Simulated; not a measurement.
**ClH2NSi···CH4O: density, localisation and related maps**

Input

```
crystal:
  periodic: [false, false, false]
  atoms:
    - { symbol: Si, position_ang: [-0.4074, -0.3768, 1.3325] }
    - { symbol: O, position_ang: [-0.0257, -0.5197, -0.6925] }
    - { symbol: C, position_ang: [-0.2318, 0.548, -1.5627] }
    - { symbol: "N", position_ang: [1.225, -0.644, 1.283] }
    - { symbol: H, position_ang: [1.0712, -0.6805, -0.0515] }
    - { symbol: H, position_ang: [-1.5423, -1.2648, 1.4739] }
    - { symbol: Cl, position_ang: [-1.0692, 1.4947, 1.6818] }
    - { symbol: H, position_ang: [0.2444, 1.4652, -1.202] }
    - { symbol: H, position_ang: [-1.3044, 0.7302, -1.6667] }
    - { symbol: H, position_ang: [0.1793, 0.2961, -2.5441] }
    - { symbol: H, position_ang: [1.8609, -1.0483, 1.9483] }
basis:
  gaussian: { orbitals: def2-SVP }
hamiltonian:
  xc: b3lyp
  dispersion: d4
relax:
  f_tol: 0.15
  max_steps: 25
  restrain:
    - { distance: [4, 1], at: 0.97, k: 30.0 }
    - { distance: [0, 1], at: 3.07, k: 30.0 }
    - { distance: [4, 3], at: 2.32, k: 30.0 }
output:
  orbitals: {}
```

Command:

```sh
dft run input.yaml --threads 2 --pin off --max-ram 3072MiB --backend cpu --events-out ev --progress --plain --runs-dir out
```

The fields are those of the relaxed geometry.

The calculation used an electronic-structure code, RKS B3LYP-D4/def2-SVP.

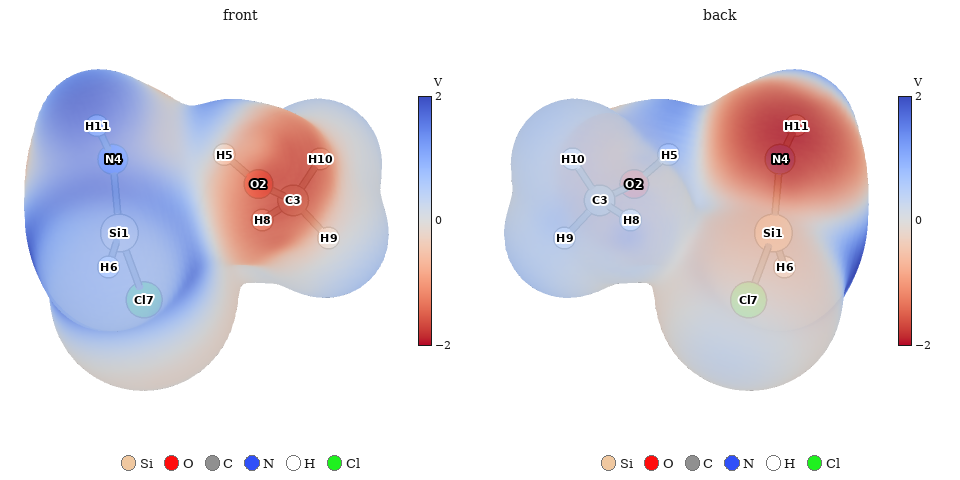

Figure 1. The electrostatic potential painted on the density surface at 0.002 e/bohr³, seen from the front and from behind; the colour scale runs from red (negative) to blue (positive).

Which sites attract a positive test charge, and which a negative one?

A positive charge is drawn to the negative regions and a negative charge to the positive ones. The most negative region (about −1.8 V) lies over N4, the most positive (about +1.9 V) over Si1. Cl7 shows a σ-hole: about +0.3 V at the tip opposite its bond, against about −0.1 V on its flanks. N4 is a likely acceptor of a hydrogen bond.

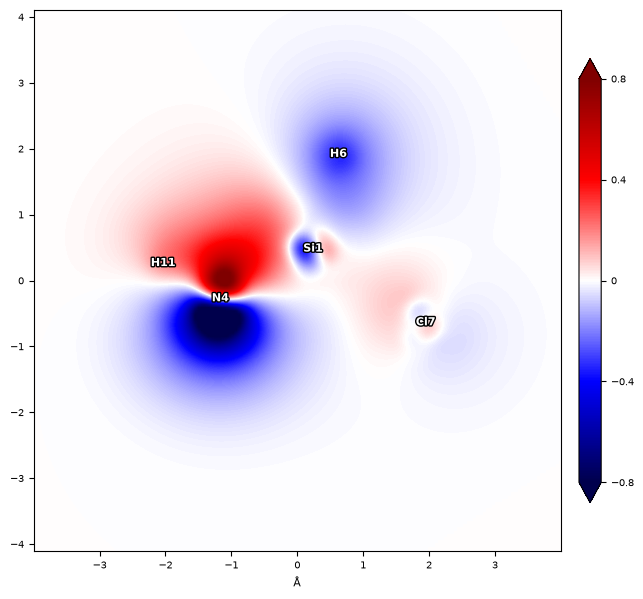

Figure 2. The HOMO−1 on the plane of atoms N4, Si1 and Cl7 (values in Å⁻³ᐟ²; the overall sign is arbitrary).

What is the character of this orbital?

It lies mainly on N4 (about 70 %), Si1 (about 15 %) and H6 (about 5 %); largely a lone pair of N4. Its energy is −7.50 eV.

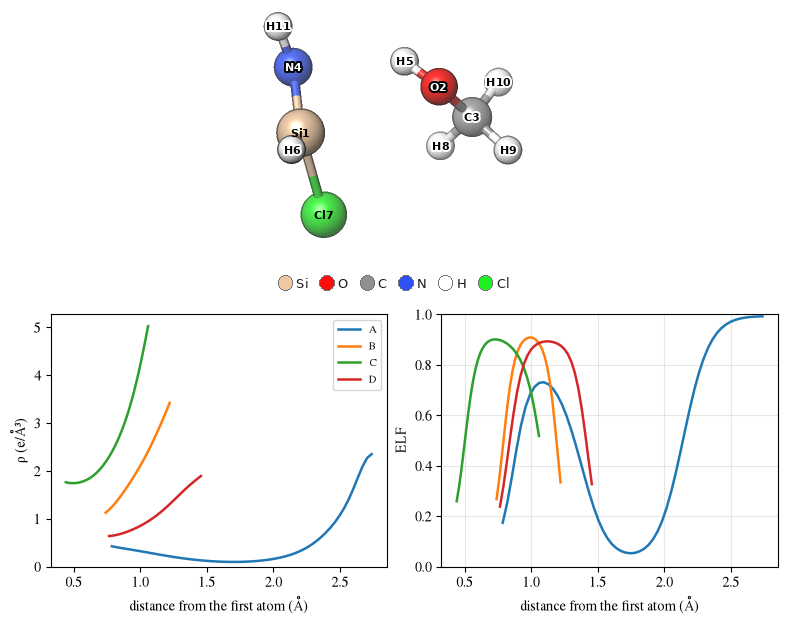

Figure 3. Electron density and electron localisation function along straight lines between neighbouring atoms. The curves leave out the atomic cores. The structure is drawn too.

Which curve belongs to which contact (C–O, Si–Cl, Si–H and Si–N)? The first atom named is at distance zero.

Curve A: Si1···H5 (2.74 Å): the density falls to about 0.1 e/Å³ on the way; the ELF dips to about 0.05 between them. Curve B: Si–N (1.60 Å): ρ at the midpoint is about 1.3 e/Å³; the ELF peaks at about 0.90 between the atoms (a shared but strongly polarised pair). Curve C: C–O (1.41 Å): the density is about 2.1 e/Å³ at the midpoint, with its minimum of 1.7 e/Å³ about 0.5 Å from C; the ELF peaks at about 0.90 between the atoms: a polar covalent bond. Curve D: Si–Cl (2.04 Å): the density is about 0.88 e/Å³ at the midpoint; the ELF peaks at about 0.90 between the atoms, as expected for a polar covalent bond.

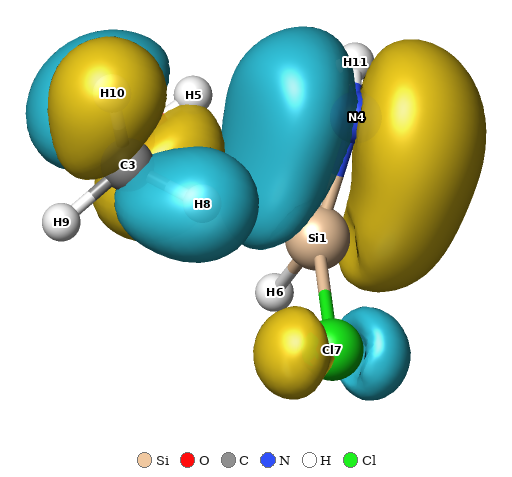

Figure 4. The HOMO at ±0.08 Å⁻³ᐟ² (yellow and cyan are the two phases), seen at an oblique angle.

Describe this orbital and give its energy.

It lies mainly on N4 (about 35 %), O2 (about 30 %) and Si1 (about 10 %). Its energy is −7.11 eV.

The B3LYP-D4/def2-SVP relaxation behind this (11 atoms in its input) took 42 s (wall time) on 2 threads of Arm Neoverse V2, with a peak memory of 0.24 GiB. The host was shared with other jobs. The program was a development build.
